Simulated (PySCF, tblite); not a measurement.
**C₆H₁₇N₂+, an ion with solvent molecules: infrared bands, NMR shifts, interaction energy and core binding energies**

Wanted: the infrared bands, NMR shifts, interaction energy and core binding energies for `CC1(C)CC[NH2+]C1` with `N`.

Computed with tblite 0.8.0 and PySCF 2.14.0; each step states its level. No surroundings beyond the atoms listed, unless a continuum is named. Atoms count from 0, parts from 1.

### 1 The system as given

25 atoms, charge 1, multiplicity 1; geometry: rigid parts in contact. Parts: 1 = atoms 0–20, `CC1(C)CC[NH2+]C1`, charge 1; 2 = atoms 21–24, `N`, charge 0.

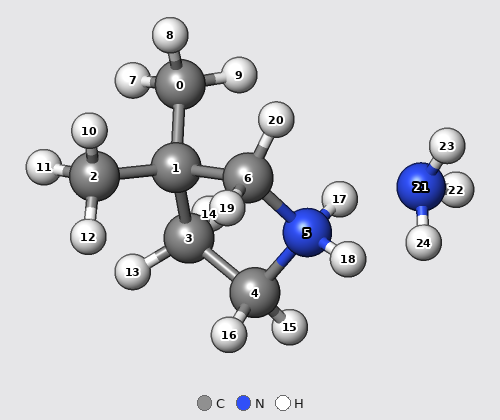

The starting geometry (carbon grey, nitrogen blue, hydrogen white), atoms numbered.

### 2 Search for minima with GFN2-xTB

What the job is given:

```
{"job": {"kind": "dock", "xc": "GFN2-xTB", "basis": "xTB"}, "charge": 1, "multiplicity": 1, "parts": [{"atoms": "0-20", "charge": 1, "multiplicity": 1}, {"atoms": "21-24", "charge": 0, "multiplicity": 1}]}
C     -1.494547    -1.157125    -0.331437
C     -0.591073     0.013744     0.051479
C     -1.437437     1.191868     0.528328
C      0.437654    -0.417779     1.127846
C      1.791902     0.039777     0.603041
N      1.634690    -0.118439    -0.865871
C      0.288828     0.444119    -1.147980
H     -2.037423    -1.509212     0.540912
H     -2.224910    -0.849310    -1.074657
H     -0.923390    -1.992077    -0.732655
H     -2.072140     1.554782    -0.275561
H     -2.079685     0.883763     1.347809
H     -0.812704     2.012154     0.873089
H      0.215021     0.027964     2.093529
H      0.423307    -1.500379     1.252846
H      2.628145    -0.546767     0.980382
H      1.966599     1.094550     0.819848
H      1.636074    -1.118743    -1.093695
H      2.377275     0.336157    -1.405273
H      0.369667     1.531243    -1.192371
H     -0.095852     0.079711    -2.099611
N      2.282650     0.374895    -3.475163
H      2.746053    -0.512939    -3.325096
H      2.057119     0.441251    -4.460142
H      2.947794     1.108227    -3.262494
```

With the program's defaults for keys left out, this is: GFN2-xTB search for minima from random contacts, gas phase.

Command:

```console
> OMP_NUM_THREADS=1 python cluster_run.py task.json out
```

The driver reads the jobs from task.json and runs them one after another.

The log of the run:

```text
step      E/eV     max force
  0    -733.21598    0.455
  1    -733.22517    0.390
  2    -733.24472    0.406
  3    -733.25793    0.486
  4    -733.27547    0.478
  5    -733.29507    0.541
  6    -733.33127    0.567
  7    -733.36418    0.757
  8    -733.39156    0.474
  9    -733.41653    0.453
 10    -733.43936    0.511
 11    -733.45894    0.590
 12    -733.47615    0.789
 13    -733.49286    0.430
 14    -733.50770    0.577
 15    -733.52727    0.527
 16    -733.53772    0.366
 17    -733.55027    0.240
 18    -733.55747    0.176
 19    -733.56289    0.588
 20    -733.56814    0.346
 21    -733.57550    0.177
 22    -733.58242    0.264
 23    -733.58889    0.238
 24    -733.59861    0.250
 25    -733.60759    0.275
 26    -733.61562    0.286
 27    -733.62231    0.255
 28    -733.62881    0.194
 29    -733.63538    0.201
 30    -733.64127    0.235
 31    -733.64601    0.203
 32    -733.65016    0.137
 33    -733.65394    0.153
 34    -733.65741    0.170
 35    -733.66092    0.158
 36    -733.66514    0.134
 37    -733.67044    0.160
 38    -733.67696    0.194
 39    -733.68443    0.214
 40    -733.69375    0.237
 41    -733.70593    0.270
 42    -733.72384    0.240
 43    -733.73315    0.174
 44    -733.73879    0.333
 45    -733.74447    0.218
 46    -733.74942    0.147
 47    -733.75798    0.246
 48    -733.76121    0.167
 49    -733.76657    0.139
 50    -733.77052    0.095
 51    -733.77305    0.095
 52    -733.77518    0.096
 53    -733.77730    0.093
 54    -733.77939    0.089
 55    -733.78131    0.083
 56    -733.78265    0.144
 57    -733.78424    0.072
 58    -733.78550    0.057
 59    -733.78695    0.065
 60    -733.78767    0.066
 61    -733.78854    0.055
 62    -733.78918    0.062
 63    -733.78993    0.066
 64    -733.79067    0.075
 65    -733.79132    0.054
 66    -733.79178    0.034
 67    -733.79213    0.033
 68    -733.79241    0.031
 69    -733.79261    0.028
 70    -733.79279    0.026
 71    -733.79299    0.034
 72    -733.79324    0.044
 73    -733.79349    0.034
 74    -733.79366    0.027
 75    -733.79377    0.022
 76    -733.79386    0.021
 77    -733.79395    0.021
 78    -733.79402    0.015
 79    -733.79407    0.015

distinct minima (kcal/mol above the one taken): 0.00 11.29 15.36
by PBE0-D3(BJ)/def2-SVP single points: 0.00 13.50 -
binding energy -22.109 kcal/mol
```

The steps of the relaxation:

```tsv
step	energy from step 0 (eV)	largest force (eV/Å)
0	0.0000	0.4548
3	-0.0420	0.4865
6	-0.1153	0.5674
9	-0.2006	0.4532
12	-0.2602	0.7887
15	-0.3113	0.5270
18	-0.3415	0.1765
21	-0.3595	0.1762
24	-0.3826	0.2505
27	-0.4063	0.2552
30	-0.4253	0.2348
33	-0.4380	0.1533
36	-0.4492	0.1344
39	-0.4685	0.2140
42	-0.5079	0.2394
45	-0.5285	0.2181
48	-0.5452	0.1665
51	-0.5571	0.0951
54	-0.5634	0.0887
57	-0.5683	0.0717
60	-0.5717	0.0662
63	-0.5740	0.0661
66	-0.5758	0.0347
69	-0.5766	0.0275
72	-0.5773	0.0440
75	-0.5778	0.0220
78	-0.5780	0.0158
79	-0.5781	0.0146
```

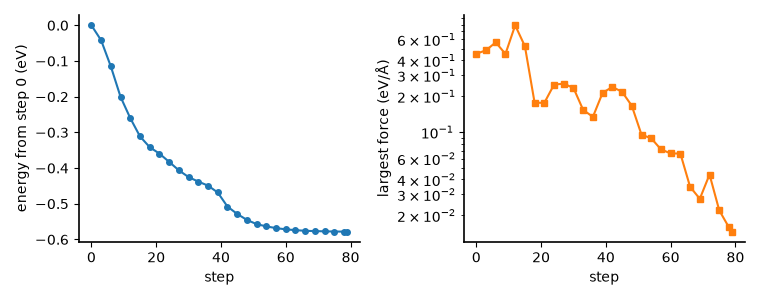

Energy and force, step by step.

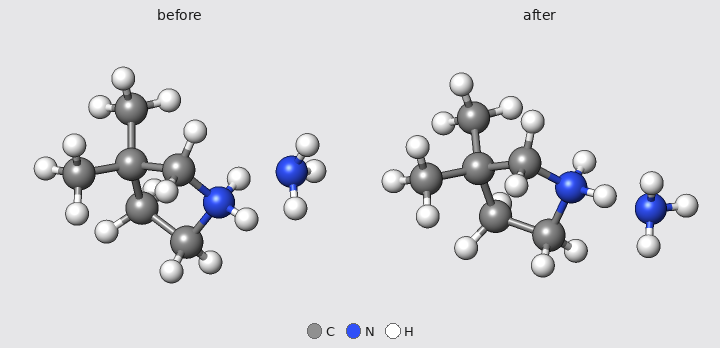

The geometry before (left) and after (right).

Close pairs (by a distance rule), those that changed most:

```tsv
bond	before (Å)	after (Å)	change (Å)
N5–H18	1.024	1.115	+0.091
N5–C6	1.486	1.477	-0.009
C4–N5	1.486	1.479	-0.007
C3–C4	1.523	1.529	+0.006
C1–C6	1.549	1.545	-0.004
N5–H17	1.026	1.022	-0.004
N21–H23	1.013	1.015	+0.003
N21–H22	1.013	1.015	+0.003
```

Contacts between the parts in the structure taken on (a selection, picked against the atoms' radii; other short pairs can be missing):

```tsv
atoms	distance (Å)	kind (by distance and angle)	angle (°)
H18···N21	1.53	hydrogen bond	180
```

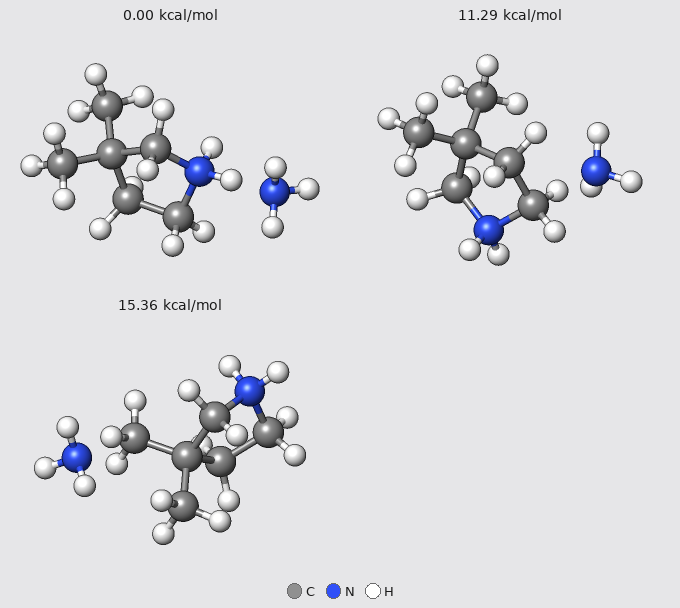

The minima found from 4 starts, with xTB energies counted from the lowest.

### 3 Harmonic vibrations: GFN2-xTB

What the job is given:

```
{"job": {"kind": "ir", "xc": "GFN2-xTB", "basis": "xTB"}, "charge": 1, "multiplicity": 1, "parts": [{"atoms": "0-20", "charge": 1, "multiplicity": 1}, {"atoms": "21-24", "charge": 0, "multiplicity": 1}]}
C     -1.590548    -1.214345    -0.037435
C     -0.693323     0.016023     0.097776
C     -1.516701     1.202373     0.590528
C      0.509935    -0.284802     1.028843
C      1.758112    -0.083375     0.169427
N      1.287462    -0.328970    -1.211180
C     -0.026273     0.344272    -1.256161
H     -1.984379    -1.498754     0.934047
H     -2.434749    -1.001686    -0.688017
H     -1.048540    -2.066815    -0.442897
H     -2.276720     1.465821    -0.140561
H     -2.017172     0.950122     1.520596
H     -0.887704     2.071917     0.763774
H      0.518685     0.375082     1.892534
H      0.455395    -1.308680     1.396969
H      2.574129    -0.754278     0.430847
H      2.112849     0.946588     0.227181
H      1.142342    -1.333161    -1.334587
H      1.997654     0.030497    -1.991934
H      0.141527     1.418552    -1.349416
H     -0.614403     0.000769    -2.105339
N      2.977094     0.528680    -3.057558
H      3.606649    -0.213987    -3.345744
H      2.490664     0.852151    -3.888189
H      3.551630     1.297442    -2.726398
```

Level: GFN2-xTB harmonic vibrations, gas phase.

The log of the run:

```text
mode    cm-1     km/mol
  1      20.4      0.00
  2      34.9      0.67
  3      80.9      0.57
  4      83.9      0.44
  5     224.0      0.11
  6     237.6      1.24
  7     259.7      0.72
  8     318.8     11.78
  9     339.8      1.51
 10     368.0     73.07
 11     404.3      2.96
 12     425.0      5.01
 13     443.0     44.85
 14     460.4     35.04
 15     573.2      8.85
 16     608.9    110.74
 17     791.1      1.03
 18     857.2      8.27
 19     904.6      6.09
 20     940.1      1.62
 21     955.7      3.14
 22     969.4      3.23
 23     979.6      0.29
 24     994.3      2.96
 25    1003.6      1.26
 26    1046.7      2.97
 27    1068.0      0.67
 28    1071.8      4.23
 29    1091.9      2.72
 30    1173.3      3.27
 31    1206.8     13.03
 32    1220.4      6.61
 33    1236.7      3.85
 34    1243.3     24.12
 35    1250.5     37.78
 36    1266.8      9.95
 37    1307.9      4.79
 38    1312.9      6.49
 39    1322.1      7.80
 40    1359.5    119.50
 41    1414.6     11.40
 42    1430.0      6.69
 43    1457.3     11.58
 44    1462.2     39.10
 45    1472.0     73.62
 46    1484.5      2.10
 47    1486.2      9.59
 48    1491.7      2.47
 49    1502.4      2.21
 50    1506.9     15.99
 51    1535.2     45.37
 52    1535.8     47.64
 53    1959.4   4724.51
 54    3001.8      4.80
 55    3005.6      2.45
 56    3018.3      8.48
 57    3024.0     42.18
 58    3030.7      3.70
 59    3036.2      8.65
 60    3043.9     18.08
 61    3048.5      6.62
 62    3050.9      2.54
 63    3054.9     38.14
 64    3064.1      2.91
 65    3068.4     17.54
 66    3290.1     11.91
 67    3416.1      3.98
 68    3443.9     10.30
 69    3445.0     10.21
```

The strongest bands and the atoms that carry them:

```tsv
cm⁻¹	km/mol	atoms
368	73.1	N21 24 %, N5 13 %, H22 13 %
609	110.7	N5 27 %, C4 16 %, H17 15 %
1360	119.5	H18 64 %, N5 14 %, H17 13 %
1472	73.6	H18 32 %, H13 11 %, H14 11 %, H17 10 %
1536	47.6	H24 53 %, H22 27 %, H23 14 %
1959	4724.5	H18 89 %
```

Strongest bands of the parts alone (cm⁻¹, km/mol): part 1: 1271 (65), 1465 (65), 3261 (38); part 2: 1160 (211), 1593 (28), 1593 (28).

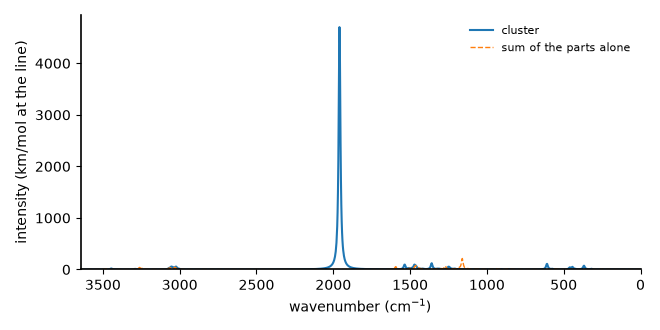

Infrared spectrum, unscaled, lines 14 cm⁻¹ wide, with the parts alone dashed.

On forming the cluster at 298.15 K and 1 atm (harmonic, kcal/mol): zero-point energy +0.85, all enthalpy terms beyond the electronic energy +0.52, −TΔS +8.95.

### 4 Nuclear shieldings: PBE0/pcSseg-1

Same as in step 3 but for these lines:

```diff
@@ -1,2 +1,2 @@
-{"job": {"kind": "ir", "xc": "GFN2-xTB", "basis": "xTB"}, "charge": 1, "multiplicity": 1, "parts": [{"atoms": "0-20", "charge": 1, "multiplicity": 1}, {"atoms": "21-24", "charge": 0, "multiplicity": 1}]}
+{"job": {"kind": "nmr", "xc": "PBE0", "basis": "pcSseg-1"}, "charge": 1, "multiplicity": 1, "parts": [{"atoms": "0-20", "charge": 1, "multiplicity": 1}, {"atoms": "21-24", "charge": 0, "multiplicity": 1}]}
 C     -1.590548    -1.214345    -0.037435
```

Method: GIAO PBE0/pcSseg-1 NMR shielding, non-relativistic, gas phase.

The log of the run:

```text
coarse grid: 19184 points
cycle   1  E = -347.6141539459  dE =  9.463e-01  |g| = 4.742e-01  |ddm| = 4.112e+00
cycle   2  E = -347.6015192214  dE =  1.263e-02  |g| = 5.468e-01  |ddm| = 9.702e-01
cycle   3  E = -347.6704799334  dE = -6.896e-02  |g| = 6.602e-02  |ddm| = 4.707e-01
cycle   4  E = -347.6711661724  dE = -6.862e-04  |g| = 2.920e-02  |ddm| = 5.792e-02
cycle   5  E = -347.6713453880  dE = -1.792e-04  |g| = 4.428e-03  |ddm| = 2.103e-02
cycle   6  E = -347.6713494127  dE = -4.025e-06  |g| = 1.359e-03  |ddm| = 5.577e-03
final grid: 180560 points
cycle   7  E = -347.7142245397  dE = -7.199e-05  |g| = 1.186e-02  |ddm| = 4.083e-02
cycle   8  E = -347.7142115172  dE =  1.302e-05  |g| = 1.417e-02  |ddm| = 2.116e-02
cycle   9  E = -347.7142583749  dE = -4.686e-05  |g| = 7.893e-04  |ddm| = 1.177e-02
cycle  10  E = -347.7142584943  dE = -1.194e-07  |g| = 2.796e-04  |ddm| = 8.847e-04
cycle  11  E = -347.7142585115  dE = -1.720e-08  |g| = 5.420e-05  |ddm| = 2.258e-04
cycle  12  E = -347.7142585120  dE = -5.048e-10  |g| = 2.268e-05  |ddm| = 5.801e-05
converged SCF energy = -347.7142585120

GIAO shielding tensors (ppm)
atom      isotropic    diamagn.    paramagn.     s11        s22        s33       span
  0 C      154.803     246.788     -91.985    133.076    147.559    183.773     50.697
  1 C      146.705     249.912    -103.207    120.862    157.426    161.827     40.965
  2 C      157.444     245.672     -88.228    139.712    148.611    184.008     44.296
  3 C      146.410     249.631    -103.221    122.263    139.224    177.743     55.480
  4 C      137.809     251.873    -114.064     98.641    139.965    174.821     76.181
  5 N      183.246     328.527    -145.280    147.947    190.577    211.214     63.268
  6 C      125.941     253.514    -127.573     95.360    132.136    150.327     54.967
  7 H       30.087      30.633      -0.546     26.048     27.443     36.771     10.723
  8 H       30.341      30.821      -0.480     26.308     27.239     37.475     11.167
  9 H       30.662      31.989      -1.326     26.085     29.304     36.598     10.514
 10 H       30.231      30.473      -0.242     25.982     27.590     37.121     11.140
 11 H       29.944      30.282      -0.337     25.783     27.249     36.801     11.017
 12 H       30.454      31.052      -0.598     25.904     28.561     36.897     10.994
 13 H       29.427      32.411      -2.984     25.026     28.034     35.220     10.194
 14 H       29.670      32.971      -3.301     24.876     28.717     35.417     10.542
 15 H       28.222      30.451      -2.229     22.890     26.364     35.411     12.520
 16 H       28.692      32.227      -3.535     23.562     27.719     34.794     11.232
 17 H       28.265      35.056      -6.791     22.982     25.225     36.587     13.605
 18 H       13.527      22.278      -8.751     -2.956     -1.177     44.714     47.670
 19 H       29.037      34.309      -5.272     23.786     29.909     33.416      9.630
 20 H       28.755      33.635      -4.879     24.367     28.285     33.614      9.247
 21 N      242.853     316.647     -73.794    236.286    244.439    247.833     11.547
 22 H       30.012      26.319       3.693     24.322     25.244     40.470     16.148
 23 H       29.903      27.409       2.494     23.834     25.945     39.930     16.096
 24 H       29.785      27.512       2.273     23.673     25.960     39.724     16.050

== part 1 alone, relaxed ==
coarse grid: 16264 points
cycle   1  E = -291.0983663415  dE =  1.041e+00  |g| = 4.541e-01  |ddm| = 3.817e+00
cycle   2  E = -291.0889710021  dE =  9.395e-03  |g| = 5.270e-01  |ddm| = 1.059e+00
cycle   3  E = -291.1546555123  dE = -6.568e-02  |g| = 5.566e-02  |ddm| = 4.712e-01
cycle   4  E = -291.1551261425  dE = -4.706e-04  |g| = 2.550e-02  |ddm| = 5.104e-02
cycle   5  E = -291.1552616618  dE = -1.355e-04  |g| = 4.423e-03  |ddm| = 1.757e-02
cycle   6  E = -291.1552661091  dE = -4.447e-06  |g| = 7.925e-04  |ddm| = 4.794e-03
final grid: 153448 points
cycle   7  E = -291.1964031884  dE = -6.188e-05  |g| = 9.603e-03  |ddm| = 3.662e-02
cycle   8  E = -291.1963950543  dE =  8.134e-06  |g| = 1.130e-02  |ddm| = 1.812e-02
cycle   9  E = -291.1964269190  dE = -3.186e-05  |g| = 7.889e-04  |ddm| = 1.015e-02
cycle  10  E = -291.1964270392  dE = -1.202e-07  |g| = 2.624e-04  |ddm| = 8.986e-04
cycle  11  E = -291.1964270544  dE = -1.524e-08  |g| = 3.638e-05  |ddm| = 2.038e-04
cycle  12  E = -291.1964270547  dE = -2.667e-10  |g| = 7.705e-06  |ddm| = 3.611e-05
converged SCF energy = -291.1964270547

GIAO shielding tensors (ppm)
atom      isotropic    diamagn.    paramagn.     s11        s22        s33       span
  0 C      154.935     245.871     -90.936    137.541    144.499    182.764     45.223
  1 C      147.080     250.134    -103.054    122.936    156.258    162.047     39.111
  2 C      156.699     245.405     -88.705    140.518    146.052    183.528     43.009
  3 C      145.878     249.589    -103.711    124.528    137.804    175.301     50.773
  4 C      133.437     251.255    -117.817     92.654    134.480    173.179     80.525
  5 N      191.247     324.569    -133.322    158.911    199.459    215.371     56.460
  6 C      122.222     252.799    -130.577     89.101    128.045    149.520     60.418
  7 H       29.949      30.015      -0.066     25.874     27.386     36.586     10.712
  8 H       30.118      30.109       0.009     26.028     27.197     37.130     11.101
  9 H       30.590      31.048      -0.458     26.135     28.840     36.794     10.659
 10 H       30.115      29.948       0.167     25.914     27.491     36.941     11.027
 11 H       29.924      29.854       0.069     25.812     27.174     36.784     10.972
 12 H       30.314      30.523      -0.209     25.768     28.508     36.667     10.899
 13 H       29.179      31.496      -2.317     24.988     27.602     34.948      9.959
 14 H       29.587      32.344      -2.757     24.673     28.719     35.369     10.696
 15 H       27.739      28.272      -0.533     22.672     25.280     35.265     12.593
 16 H       28.124      30.334      -2.209     23.705     26.019     34.648     10.943
 17 H       27.066      31.489      -4.423     21.200     23.123     36.877     15.677
 18 H       26.674      27.951      -1.277     19.417     21.854     38.752     19.335
 19 H       28.466      32.574      -4.109     23.500     28.537     33.360      9.861
 20 H       28.178      31.949      -3.771     23.957     27.475     33.102      9.145

== part 2 alone, relaxed ==
coarse grid: 2928 points
cycle   1  E = -56.4475363287  dE = -8.273e-02  |g| = 3.715e-01  |ddm| = 1.418e+00
cycle   2  E = -56.4338934525  dE =  1.364e-02  |g| = 4.575e-01  |ddm| = 4.923e-01
cycle   3  E = -56.4772271645  dE = -4.333e-02  |g| = 1.785e-02  |ddm| = 2.704e-01
cycle   4  E = -56.4772847965  dE = -5.763e-05  |g| = 2.256e-03  |ddm| = 1.090e-02
cycle   5  E = -56.4772857059  dE = -9.094e-07  |g| = 1.507e-04  |ddm| = 1.336e-03
final grid: 27112 points
cycle   6  E = -56.4792311342  dE = -4.584e-06  |g| = 5.639e-03  |ddm| = 7.715e-03
cycle   7  E = -56.4792272683  dE =  3.866e-06  |g| = 7.206e-03  |ddm| = 7.079e-03
cycle   8  E = -56.4792375702  dE = -1.030e-05  |g| = 5.766e-05  |ddm| = 3.931e-03
cycle   9  E = -56.4792375711  dE = -8.756e-10  |g| = 1.458e-05  |ddm| = 5.129e-05
converged SCF energy = -56.4792375711

GIAO shielding tensors (ppm)
atom      isotropic    diamagn.    paramagn.     s11        s22        s33       span
  0 N      267.732     312.442     -44.710    227.785    287.701    287.708     59.923
  1 H       31.716      30.793       0.923     25.918     26.714     42.517     16.598
  2 H       31.717      30.794       0.923     25.919     26.715     42.518     16.599
  3 H       31.719      30.796       0.923     25.920     26.716     42.520     16.600
```

It took 3.6 min on 1 thread of Intel Xeon at 2.50GHz, shared host; peak memory 1.1 GiB.

The references, computed at this level on geometries of the same kind, shield at (ppm): $^{1}$H TMS 31.72, $^{13}$C TMS 186.9, $^{15}$N NH3 267.7. Their shielding less the atom's gives the shift. The references are single molecules in the gas phase, so shifts against H2O, NH3, PH3, H3PO4 or CFCl3 are not on the usual liquid scales and can be off by tens of ppm.

```tsv
atoms	environment	σ (ppm)	δ (ppm)
C6	carbon bonded to C, N, 2 H	125.9	61.0
C4	carbon bonded to C, N, 2 H	137.8	49.1
C3	carbon bonded to 2 C, 2 H	146.4	40.5
C1	carbon bonded to 4 C	146.7	40.2
C0	carbon bonded to C, 3 H	154.8	32.1
C2	carbon bonded to C, 3 H	157.4	29.5
H18	hydrogen on a nitrogen bonded to 2 C	13.53	18.19
H15	hydrogen on a carbon bonded to C, N	28.22	3.50
H17	hydrogen on a nitrogen bonded to 2 C	28.26	3.45
H16	hydrogen on a carbon bonded to C, N	28.69	3.03
H20	hydrogen on a carbon bonded to C, N	28.76	2.96
H19	hydrogen on a carbon bonded to C, N	29.04	2.68
H13	hydrogen on a carbon bonded to 2 C	29.43	2.29
H14	hydrogen on a carbon bonded to 2 C	29.67	2.05
H24	hydrogen on a nitrogen	29.79	1.93
H23	hydrogen on a nitrogen	29.90	1.81
H11	hydrogen on a carbon bonded to C	29.94	1.77
H22	hydrogen on a nitrogen	30.01	1.70
H7	hydrogen on a carbon bonded to C	30.09	1.63
H10	hydrogen on a carbon bonded to C	30.23	1.49
H8	hydrogen on a carbon bonded to C	30.34	1.38
H12	hydrogen on a carbon bonded to C	30.45	1.26
H9	hydrogen on a carbon bonded to C	30.66	1.05
N5	nitrogen bonded to 2 C, 2 H	183.2	84.5
N21	nitrogen bonded to 3 H	242.9	24.9
```

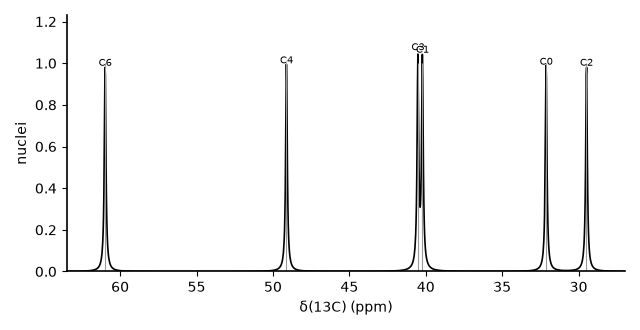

$^{13}$C lines at the computed shifts, without couplings. Lines are broadened to a width of 0.13 ppm (Lorentzian).

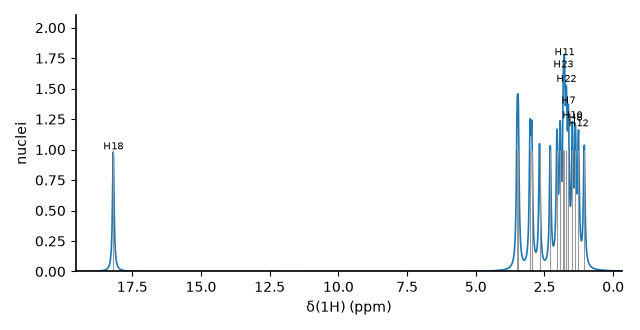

$^{1}$H lines at the computed shifts, without couplings. Lines are broadened to a width of 0.07 ppm (Lorentzian).

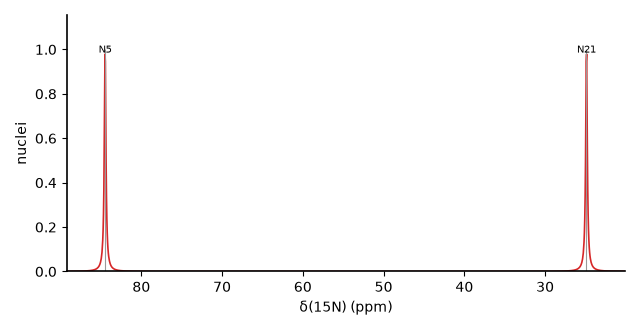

$^{15}$N lines at the computed shifts, without couplings. Lines are broadened to a width of 0.24 ppm (Lorentzian).

The run also stored atomic charges by several schemes (e):

```tsv
atoms	Mulliken	IAO	Hirshfeld	ESP fit
C0	-0.12	-0.42	-0.11	-0.54
C1	-0.71	0.04	0.03	0.49
C2	-0.12	-0.42	-0.11	-0.55
C3	-0.09	-0.28	-0.06	-0.17
C4	-0.07	-0.17	0.01	-0.07
N5	-0.39	-0.22	0.00	-0.13
C6	0.07	-0.17	0.00	-0.22
N21	-0.50	-0.65	-0.18	-0.85
```

ESP fit charges:

C0 -0.54; C1 0.49; C2 -0.55; C3 -0.17; C4 -0.07; N5 -0.13; C6 -0.22; H7 0.15; H8 0.15; H9 0.12; H10 0.15; H11 0.16; H12 0.14; H13 0.09; H14 0.08; H15 0.10; H16 0.11; H17 0.27; H18 0.26; H19 0.12; H20 0.11; N21 -0.85; H22 0.34; H23 0.35; H24 0.34

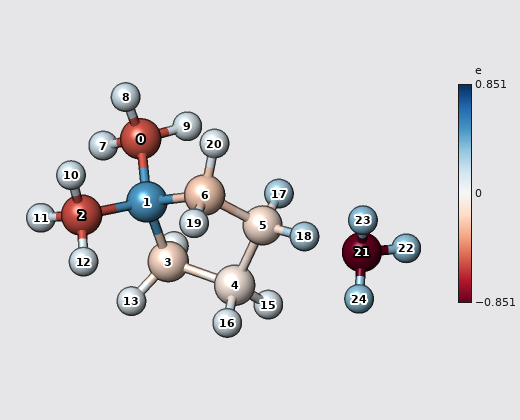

ESP fit charges, as colours on the atoms.

Mayer bond orders: C0–C1 1.03, C1–C2 1.04, C1–C3 0.94, C3–C4 1.05, C4–N5 0.90, N5–C6 0.89, C6–C1 0.95.

Ring of atoms C1, C3, C4, N5, C6: NICS(0) -6.8, NICS(1) -3.8, NICS(1)zz -3.7 ppm (means of both faces).

What binding changes (parts relaxed alone, same level, their own basis):

```tsv
atom	σ alone (ppm)	σ in the cluster	shift on binding (ppm)
N21	267.73	242.85	+24.88
N5	191.25	183.25	+8.00
C4	133.44	137.81	-4.37
C6	122.22	125.94	-3.72
H17	27.07	28.26	-1.20
H18	26.67	13.53	+13.15
H24	31.72	29.79	+1.93
H23	31.72	29.90	+1.81
H22	31.72	30.01	+1.70
```

[end of part 1 of 3]
